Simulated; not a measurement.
## A low-energy model for Te2Os (1T sheet): bands, U and J

Wanted: the parameters of a Hubbard-Kanamori model for Te2Os (1T sheet).

Main program and level: unnamed code; non-magnetic PBE, then constrained RPA, plane waves, PAW.

## (1) Starting point

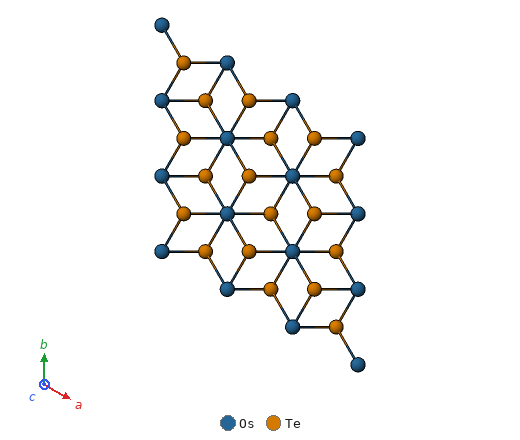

The starting structure, seen from above (osmium blue, tellurium orange). 3×3×1 cells are drawn. Some periodic images of atoms are drawn too.

The cell holds 3 atoms: 1 Os and 2 Te. Its edges and angles: a = 3.863 Å, b = 3.863 Å, c = 30.489 Å, α = 90.0°, β = 90.0°, γ = 120.0°. Vacuum lies along c.

Structure file:

```cif
data_structure
_symmetry_space_group_name_H-M 'P 1'
_symmetry_Int_Tables_number 1
_cell_length_a 3.8629
_cell_length_b 3.8629
_cell_length_c 30.4886
_cell_angle_alpha 90.000
_cell_angle_beta 90.000
_cell_angle_gamma 120.000
_cell_volume 394.00
loop_
_atom_site_label
_atom_site_type_symbol
_atom_site_fract_x
_atom_site_fract_y
_atom_site_fract_z
_atom_site_occupancy
Os1 Os 0.00000 0.00000 0.31724 1
Te2 Te 0.33333 0.66667 0.36611 1
Te3 Te 0.66667 0.33333 0.26837 1
```

The structure was relaxed with PBE. The structure was generated from a model, not taken from a measurement. The runs that relaxed it are not among those shown. The program's search for lower electronic states was switched off, so nothing shows that the state found is the lowest. Spin-orbit coupling is left out unless a step names it. The default PAW set here is soft_2. Its files were made with PBE. The Coulomb interaction is cut off across the vacuum.

## (2) PBE bands and orbital weights

This step: DFT, PBE, plane waves, PAW.

Contents of input.yaml:

```yaml
crystal:
  lattice:
    - [0.0, 2.73149935, 2.73149935]
    - [2.73149935, -2.73149935, 0.0]
    - [17.60259385, 17.60259385, -17.60259385]
  atoms:
    - { symbol: Os, position: [0.0, 0.0, 0.3172382753] }
    - { symbol: Te, position: [0.3333333333, 0.6666666667, 0.3661096691] }
    - { symbol: Te, position: [0.6666666667, 0.3333333333, 0.2683668815] }
  periodic: [true, true, false]
kpoints:
  mp_grid: { grid: [6, 6, 1] }
  band_path:
    path:
      - [0.0, 0.0, 0.0]
      - [0.5, 0.0, 0.0]
      - [0.33333333, 0.33333333, 0.0]
      - [0.0, 0.0, 0.0]
    npoints: 10
hamiltonian:
  xc: pbe
scf:
  occupations: { method: gaussian, width: 0.08 }
  n_extra_bands: 19
  max_iter: 150
  lower_state_search: "off"
output:
  eigenvalues: true
  forces: true
  stress: true
  fatbands: true
  write_density: true
  write_potential: true
  elf: true
  volumetric_format: npy
```

Started as:

```
$ dft run input.yaml --threads 8 --pin off --max-ram 14745MiB --backend cpu --events-out ev --progress --plain --runs-dir out
```

Numbers of over 12 decimals in the logs are rounded to 6 here.

The log of the run:

```text
scf.n_extra_bands = 19 over 24 filled bands (N_el = 48.0): the run solves 43 bands
Engine: dft, aarch64-unknown-linux-gnu
Pseudopotentials: kind: paw
Pseudopotential: Os, paw, valence charge 16, recommended cutoff 420 eV (normal), Os.paw
Pseudopotential: Te, paw, valence charge 16, recommended cutoff 420 eV (normal), Te.paw
Functional definition: PBE
  parameter kappa = 0.804
  parameter beta = 0.066725
  exchange = pbe_x(kappa = kappa, mu = beta*pi^2/3)
  correlation = pbe_c(beta = beta)
Crystal: 3 atoms, lattice volume = 394.004 Å³
Basis set: ecut = 420 eV, 7721 PW (Γ), exchange–correlation on 54×54×432 points (8 copies of the dense FFT grid, shifted against one another)
Bands: 43, of which v1, the nominal top of the filled ones, is band 24 counted from 1 (23 counted from 0)
Symmetry: 12 space group operations
Space group: P-3m1 (ITA 164), of the structure as read, at distance tolerance 7.3e-5 Å
k-points: 7 of 36
Non-local potential: Os, projectors of the file, l = 0: 3, l = 1: 2, l = 2: 2, l = 3: 1
Non-local potential: Te, projectors of the file, l = 0: 2, l = 1: 2, l = 2: 2, l = 3: 2
PAW form: soft (Blöchl's): semilocal exchange-correlation on the pseudo side does not see the compensation charge
PAW one-centre angular grid: Os, 590 points (default); XC on 64 Gauss nodes
PAW one-centre angular grid: Te, 590 points (default); XC on 64 Gauss nodes
Initial density: superposition of atomic densities (neutral atoms: chi_scale 0, normalization atom), corrected by the library's trained network
Initial wavefunctions: pseudopotential atomic-orbital guess
Functional: x = pbe(κ = 0.804, μ = 0.219515), c = pbe(β = 0.066725)
SCF iter   1: F=—  HF=-25343.653445 eV  |F-HF|=—  |Δ(HF+E_count)|=         —  Δρ=3.30e-3  dr2=2.94e-2  ethr=1.77e-3  ⟨swp⟩=11.6  Hψ=2116  notcnv=0  defer=69
preconditioner: auto → LDOS  [metal: Δε(μ)=0.057 eV  Ē_g=11.277 eV  σ=0.080 eV  W_gap=0.38  n_scr=36 (ndim 8)  ℏωp=8.4 eV  f_vac=0.769  D(μ)=7.49/eV (n_scr^D=18)  β→1.0]
SCF iter   2: F=—  HF=-25343.651173 eV  |F-HF|=—  |Δ(HF+E_count)|=   2.27e-3  Δρ=2.65e-3  dr2=1.51e-2  ethr=6.13e-5  ⟨swp⟩=3.0  Hψ=663  notcnv=0  defer=82
SCF iter   3: F=—  HF=-25343.646666 eV  |F-HF|=—  |Δ(HF+E_count)|=   4.51e-3  Δρ=2.97e-4  dr2=5.28e-4  ethr=3.15e-5  ⟨swp⟩=2.9  Hψ=445  notcnv=0  defer=82
SCF iter   4: F=—  HF=-25343.646660 eV  |F-HF|=—  |Δ(HF+E_count)|=   5.60e-6  Δρ=8.97e-5  dr2=9.81e-5  ethr=1.10e-6  ⟨swp⟩=3.1  Hψ=386  notcnv=0  defer=82
SCF iter   5: F=—  HF=-25343.646741 eV  |F-HF|=—  |Δ(HF+E_count)|=   8.08e-5  Δρ=7.22e-5  dr2=4.82e-5  ethr=2.04e-7  ⟨swp⟩=2.4  Hψ=395  notcnv=0  defer=82
SCF iter   6: F=—  HF=-25343.646735 eV  |F-HF|=—  |Δ(HF+E_count)|=   5.86e-6  Δρ=3.70e-5  dr2=1.12e-5  ethr=1.00e-7  ⟨swp⟩=2.0  Hψ=280  notcnv=0  defer=82
SCF iter   7: F=—  HF=-25343.646737 eV  |F-HF|=—  |Δ(HF+E_count)|=   1.90e-6  Δρ=8.86e-6  dr2=5.10e-7  ethr=2.33e-8  ⟨swp⟩=2.6  Hψ=389  notcnv=0  defer=82
SCF iter   8: F=-25343.646737 eV  HF=-25343.646737 eV  |F-HF|=3.06e-8  |Δ(HF+E_count)|=   2.87e-7  Δρ=3.55e-6  dr2=9.67e-8  ethr=2.08e-10  ⟨swp⟩=35.1  Hψ=3781  notcnv=0
SCF 1 converged in 8 iterations: F = -25343.646737 eV  dr2 = 9.67e-8
  greatest PAW one-centre occupation: 1.000 electrons in one spin orbital (limit 2), on the Os atom at site 0 (counted from 0), in its partial waves of l = 0
NSCF: frozen V_eff on 31 k-points
WARN: The input density's exchange-correlation potential varies sharply where the density is thin. Do not read a vacuum level from v_tot or v_xc, or from such a field of the output density. On a cell that repeats whose density bears no net charge and no dipole along the vacuum's axis use v_es (v_loc + v_h of the components); under efield.dipole_correction with no amplitude use v_es + v_field, which holds any external [...]
SCF converged after 8 iterations
Free energy (F): -25343.646737 eV
Harris-Foulkes:  -25343.646737 eV  (|F-HF|=3.06e-8)
Internal energy: -25343.619085 eV  (E = F + TS)
E sigma→0 (E₀):  -25343.632911 eV
Entropy (-TS):   -0.027653 eV (-9.218 meV/atom)
Fermi energy:    -4.572344 eV
--- Per-component energies (eV) ---
  E_band       = -1489.865967
  E_kinetic    = 925.700166
  E_local      = -102143.588070  (includes V_loc(G=0)·N_el)
  E_nonlocal   = -621.768443
  E_hartree    = 50906.224061
  E_xc         = -514.264170
  E_vxc        = -490.900202  (∫ρ·V_xc dr)
  E_paw        = -18337.985222  (= ΣΔE_a)
  E_vpaw       = -971.773669  (= ΣTr[D̂ρ^β])
  E_aug_tail   = -0.000453  (compensation charges beyond the density's cutoff)
  E_ewald      = 44442.063047
  E_smearing   = -0.027653  (= −TS)
  E_closure    = 0.000000  (closes the sum)
  Σ components = -25343.646737   (vs F -25343.646737, Δ=0.00e0)
--- Forces (eV/Å), atoms counted from 1 ---
  atom   1  Os     0.00000000     0.00000000    -0.00000000
  atom   2  Te     0.00046350     0.00046350    -0.00046350
  atom   3  Te    -0.00046350    -0.00046350     0.00046350
  max |Σ_I F_I| component: 1.63e-19 eV/Å
--- 2D stress c σ (N/m, compression-positive) ---
        0.006984      -0.003492       0.003492
       -0.003492       0.006984       0.003492
        0.003492       0.003492       0.006984
  P = ½ c Tr σ = 0.0105 N/m
--- Band table (eV; the first three rows and the last of 7) ---
  k-point 0: bands = [... 20 lower, -6.1602, -5.6584, -5.3026, -4.2826, -4.2826, -1.0407 (-1.0407°), -1.0407 (-1.0407°), -0.7588 (-0.7597°), ... 15 higher]
  k-point 1: bands = [... 20 lower, -6.5183, -5.8262, -5.2454, -4.2485, -4.1415, -2.4996, -1.4917 (-1.4917°), -0.2213 (-0.2234°), ... 15 higher]
  k-point 2: bands = [... 20 lower, -6.6295, -6.2772, -5.7961, -4.6709, -4.5495, -2.2176, -1.5495, -0.6443, ... 15 higher]
  k-point 6: bands = [... 20 lower, -7.4150, -7.3754, -5.7852, -4.6372, -4.6372, -2.4737, -2.4737, 0.1148, ... 15 higher]
  ° read free of the cell's end (the report's vacuum.weakly_bound_levels)
```

It took 4.5 s on 8 threads of Arm Neoverse V2, shared host; peak memory 1 GiB.

The electronic bands at the labelled points (eV, zero at the Fermi level):

| point | band 21 | band 22 | band 23 | band 24 | band 25 | band 26 | band 27 | band 28 |
| --- | --- | --- | --- | --- | --- | --- | --- | --- |
| Γ | -1.59 | -1.09 | -0.73 | 0.29 | 0.29 | 3.53 | 3.53 | 3.81 |
| M | -1.90 | -1.66 | -1.44 | -0.76 | -0.65 | 2.76 | 3.15 | 4.14 |
| K | -2.84 | -2.80 | -1.21 | -0.06 | -0.06 | 2.10 | 2.10 | 4.69 |
| Γ | -1.59 | -1.09 | -0.73 | 0.29 | 0.29 | 3.53 | 3.53 | 3.81 |

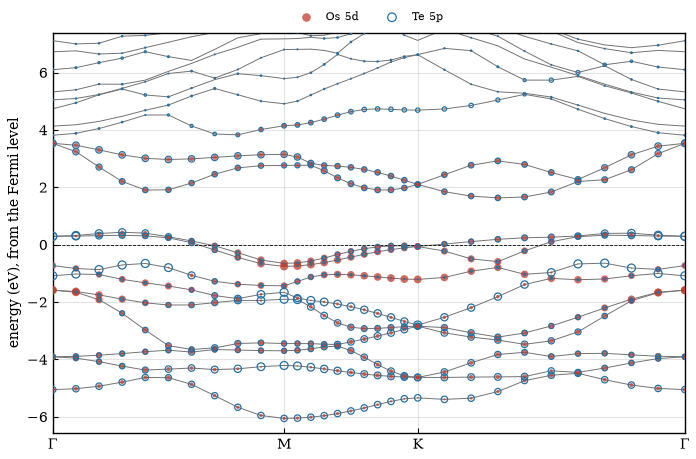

Electronic bands along the path; dots are coloured as in the legend, and their area grows with the weight.

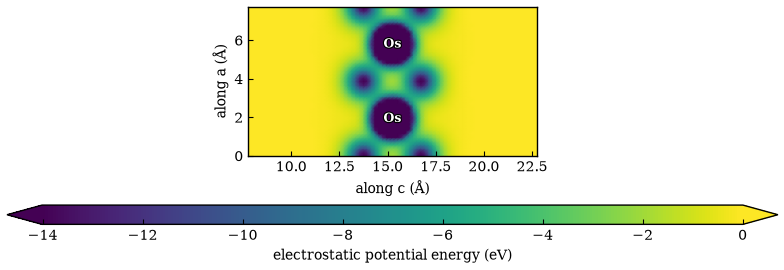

Electrostatic potential energy in the ca plane at fractional y = 0.000, with atoms of Os within 0.2 Å of it. With pseudopotentials it is smooth inside the atoms' cores, unlike the true potential. The map starts off the cell's origin, so that atoms lie inside it. The far vacuum is left out of the map.

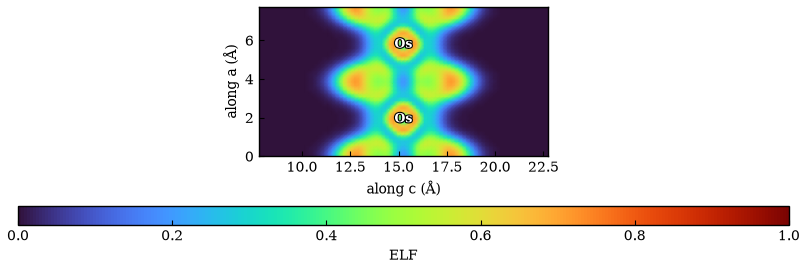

ELF in the ca plane at fractional y = 0.000, with atoms of Os within 0.2 Å of it. It is the smooth field of the valence electrons, not physical close to the nuclei. The map starts off the cell's origin, so that atoms lie inside it. The far vacuum is left out of the map.

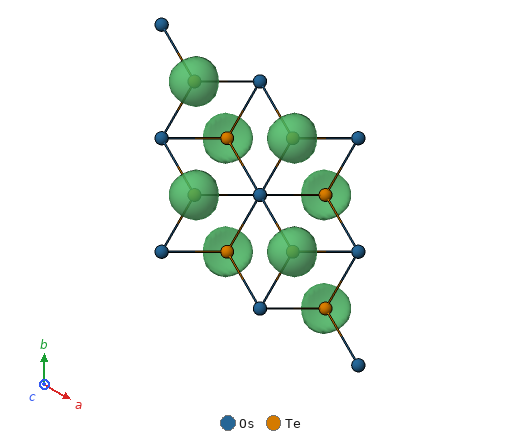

Surface of ELF = 0.8. 2×2×1 cells are drawn.

## (3) Constrained RPA: Os t2g + anion p, bands v8 to c1, 6×6×1 mesh, medium accuracy

Constrained RPA screens the interaction with every transition except those inside the target bands, which a later many-body model would treat itself.

This step: constrained RPA on PBE, plane waves, PAW.

input.yaml, the sections that differ from step 2:

```yaml
kpoints:
  mp_grid: { grid: [6, 6, 1] }
output:
  crpa:
    kmesh: [6, 6, 1]
    target_bands: [v8, c1]
    projections:
      - { species: Os, l: d, shell: 5, orbitals: [dxz, dyz, dxy] }
      - { species: Te, l: p, shell: 5 }
  local_orbitals:
    kmesh: [12, 12, 1]
    orbitals:
      - { species: Os, l: d, shell: 5, orbitals: [dxz, dyz, dxy] }
      - { species: Te, l: p, shell: 5 }
    window: { bands: [v8, c1] }
    seedname: lo
# crystal, hamiltonian, scf: as in step 2
```

The log of the run:

```text
[...]
Crystal: 3 atoms, lattice volume = 394.004 Å³
Basis set: ecut = 420 eV, 7721 PW (Γ)
Bands: 43, of which v1, the nominal top of the filled ones, is band 24 counted from 1 (23 counted from 0)
Symmetry: 12 space group operations
[...]
k-points: 7 of 36
[...]
SCF iter   1: F=—  HF=-25343.653529 eV  |F-HF|=—  |Δ(HF+E_count)|=         —  Δρ=3.30e-3  dr2=2.94e-2  ethr=1.77e-3  ⟨swp⟩=11.6  Hψ=2116  notcnv=0  defer=69
[...]
SCF iter   8: F=-25343.646738 eV  HF=-25343.646738 eV  |F-HF|=7.24e-9  |Δ(HF+E_count)|=   2.13e-7  Δρ=3.07e-6  dr2=5.47e-8  ethr=2.08e-10  ⟨swp⟩=22.3  Hψ=2661  notcnv=0
SCF 1 converged in 8 iterations: F = -25343.646738 eV  dr2 = 5.47e-8
[...]
NSCF: frozen V_eff on 22 k-points
[...]
cRPA screening: q 1/36
cRPA screening: q 2/36
cRPA screening: q 6/36 (q-point 3)
cRPA screening: q 10/36 (q-point 4)
cRPA screening: q 12/36 (q-point 8)
cRPA screening: q 14/36 (q-point 9)
cRPA screening: q 18/36 (q-point 10)
cRPA screening: q 22/36 (q-point 11)
cRPA screening: q 26/36 (q-point 12)
cRPA screening: q 28/36 (q-point 15)
cRPA screening: q 30/36 (q-point 16)
cRPA screening: q 34/36 (q-point 17)
cRPA screening: q 36/36 (q-point 22)
SCF converged after 8 iterations
Free energy (F): -25343.646738 eV
[...]
Internal energy: -25343.619085 eV  (E = F + TS)
E sigma→0 (E₀):  -25343.632912 eV
Entropy (-TS):   -0.027653 eV (-9.218 meV/atom)
Fermi energy:    -4.572423 eV
[...]
--- Band table (eV; the first three rows and the last of 7) ---
  k-point 0: bands = [... 20 lower, -6.1603, -5.6585, -5.3027, -4.2827, -4.2827, -1.0408, -1.0408, -0.7572, ... 15 higher]
  k-point 1: bands = [... 20 lower, -6.5184, -5.8262, -5.2454, -4.2486, -4.1416, -2.4997, -1.4917, -0.2196, ... 15 higher]
  k-point 2: bands = [... 20 lower, -6.6296, -6.2773, -5.7961, -4.6709, -4.5496, -2.2177, -1.5496, -0.6442, ... 15 higher]
  k-point 6: bands = [... 20 lower, -7.4151, -7.3754, -5.7853, -4.6373, -4.6373, -2.4738, -2.4738, 0.1148, ... 15 higher]
  the weakly bound empty levels are not read free of the cell's end (no_gap_told)
--- cRPA (band scheme, projected local orbitals): target bands 17..25 (1-based), 9 Wannier function(s), 6×6×1 mesh, 50 bands' worth read of 55 solved, ecut_chi 136.0 eV, v(q+G=0) probe_charge, pair densities all_electron ---
  bands read: the sum over 50 bands ends inside a degenerate multiplet in 1 slot, whose members it reads at an even weight; the widest, k=0: bands 50 to 51 (counted from 1) at 1/2 each
  χ-basis size per q: N_G = 1390..1461
  window electrons = 16.0000, filled by tetrahedron_uncorrected; constrained ε̄⁻¹(q = 0, 0) head = 0.575522; min gauge Gram eig = 0.2911
  Kanamori averages over each shell's own Wannier functions (sites counted from 0, functions from 1):
  Each shell's averages of U are screened by what lies outside the whole window alone: parameters of one model of all the shells.
    Site 0, 5D, 3 of 5 d orbitals (Wannier functions 1, 2, 3; wannier90's mr 2, 3, 5):
      screened: U = 3.3136 eV, U' = 2.5506 eV, J = 0.3641 eV
      screened, to within: U = 5.9e-3 eV, U' = 5.9e-3 eV, J = 6.0e-4 eV
      bare: V = 13.0670 eV, V' = 11.9804 eV, J = 0.5269 eV
    Site 1, 5P, 3 of 3 p orbitals (Wannier functions 4, 5, 6; wannier90's mr 1, 2, 3):
      screened: U = 3.1494 eV, U' = 2.3387 eV, J = 0.2364 eV
      screened, to within: U = 7.2e-3 eV, U' = 7.2e-3 eV, J = 8.3e-4 eV
      bare: V = 9.3848 eV, V' = 7.6728 eV, J = 0.4244 eV
    Site 2, 5P, 3 of 3 p orbitals (Wannier functions 7, 8, 9; wannier90's mr 1, 2, 3):
      screened: U = 3.1494 eV, U' = 2.3387 eV, J = 0.2364 eV
      screened, to within: U = 7.2e-3 eV, U' = 7.2e-3 eV, J = 8.3e-4 eV
      bare: V = 9.3848 eV, V' = 7.6728 eV, J = 0.4244 eV
  Hermiticity witness max|P − P†| over intra, direct and exchange elements: 1.24e-14 eV (screened), 8.89e-16 eV (bare)
  Reality witness max|Im| over intra, direct and exchange elements: 1.06e-11 eV (screened), 1.34e-11 eV (bare)
```

Elapsed: 5.3 min, on 8 threads; peak memory 3.3 GiB; 41 min of CPU time.

This step gave:

```
U                                                 : 3.314 eV
U prime (inter-orbital)                           : 2.551 eV
J                                                 : 0.3641 eV
bare V                                            : 13.07 eV
bare J                                            : 0.5269 eV
stated bound on U                                 : 0.005857 eV
U over bare V                                     : 0.2536
electrons in the window                           : 16.00
head of the constrained inverse dielectric matrix : 0.5755
least eigenvalue of the projection's overlap      : 0.2911
target functions                                  : 9
bands in the sums                                 : 50
r.m.s. miss of the model bands                    : 0.001374 eV
width of the target bands                         : 6.489 eV
weight of the projected orbitals in the window    : 0.9378
```

On the Os t2g shell, screening brings the on-site interaction from 13.1 eV down to U = 3.31 eV.

Kanamori averages over each shell's functions. Crpa shells, by row:

| site | element | shell | orbitals | U (eV) | U' (eV) | J (eV) | bare V (eV) | bare V' (eV) | bare J (eV) | bound on U (eV) |
| --- | --- | --- | --- | --- | --- | --- | --- | --- | --- | --- |
| 1 | Os | 5D | 3 | 3.314 | 2.551 | 0.3641 | 13.07 | 11.98 | 0.5269 | 0.005857 |
| 2 | Te | 5P | 3 | 3.149 | 2.339 | 0.2364 | 9.385 | 7.673 | 0.4244 | 0.007136 |
| 3 | Te | 5P | 3 | 3.149 | 2.339 | 0.2364 | 9.385 | 7.673 | 0.4244 | 0.007136 |

Projected local orbitals of the target window. Electronic bands along the path, in eV, zero at the Fermi level; # counts the bands kept:

| point | #5 | #6 | #7 | #8 | #9 |
| --- | --- | --- | --- | --- | --- |
| Γ | -1.59 | -1.09 | -0.73 | 0.29 | 0.29 |
| M | -1.90 | -1.66 | -1.44 | -0.76 | -0.65 |
| K | -2.84 | -2.80 | -1.21 | -0.06 | -0.06 |
| Γ | -1.59 | -1.09 | -0.73 | 0.29 | 0.29 |

The same for Kohn-Sham, solved directly:

| point | #5 | #6 | #7 | #8 | #9 |
| --- | --- | --- | --- | --- | --- |
| Γ | -1.59 | -1.09 | -0.73 | 0.29 | 0.29 |
| M | -1.90 | -1.66 | -1.44 | -0.76 | -0.65 |
| K | -2.84 | -2.80 | -1.21 | -0.06 | -0.06 |
| Γ | -1.59 | -1.09 | -0.73 | 0.29 | 0.29 |

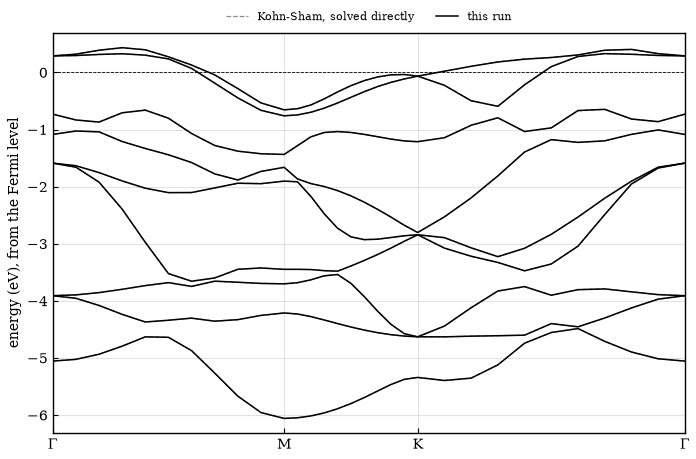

Electronic bands along the path; dashed: Kohn-Sham, solved directly.

Onsite levels, by row:

| orbital | level less Fermi level (eV) |
| --- | --- |
| Os1 dxz | -1.422 |
| Os1 dyz | -1.422 |
| Os1 dxy | -1.422 |
| Te2 pz | -2.939 |
| Te2 px | -2.939 |
| Te2 py | -2.939 |
| Te3 pz | -2.939 |
| Te3 px | -2.939 |
| Te3 py | -2.939 |

Largest distinct elements between sites. Hoppings, by row:

| from | to | cell | distance (Å) | t (eV) |
| --- | --- | --- | --- | --- |
| Te2 py | Te3 py | -1 1 0 | 5.364 | 0.9831 |
| Te3 pz | Os1 dxz | 1 1 0 | 2.682 | 0.6767 |
| Te3 py | Te2 py | 0 -1 0 | 3.722 | 0.356 |
| Os1 dxy | Os1 dxy | 0 -1 0 | 3.863 | -0.2923 |
| Te3 px | Te3 px | 0 -1 0 | 3.863 | 0.2762 |
| Te3 py | Te3 px | 0 1 0 | 3.863 | -0.2583 |
| Te3 px | Te2 pz | 0 0 0 | 3.722 | -0.186 |
| Te3 py | Os1 dxy | 1 -1 0 | 6.086 | -0.1637 |
| Te2 py | Te2 px | 0 1 0 | 3.863 | -0.1503 |
| Te3 px | Te2 pz | -1 -1 0 | 5.364 | 0.096 |
| Te2 py | Te3 py | -1 2 0 | 8.576 | 0.0936 |
| Os1 dxy | Te2 px | 0 0 0 | 2.682 | -0.0863 |

(Continued in part 2 of 2.)

[Paths, hosts, dates, memory and timing lines, banners, echoed tables and standing remarks are left out of the program output.]

[Logs are printed without paths, hosts, clocks, repeated set-up lines and the standing remarks that a program may print on its own settings, such as how far it seeks lower states.]

[Runs of the session that timed out or met a known fault of the program may be left out.]

[Hosts, paths, dates, database ids (printed as entryN), source tags and the programs' standing remarks are cut or masked in the printed files.]
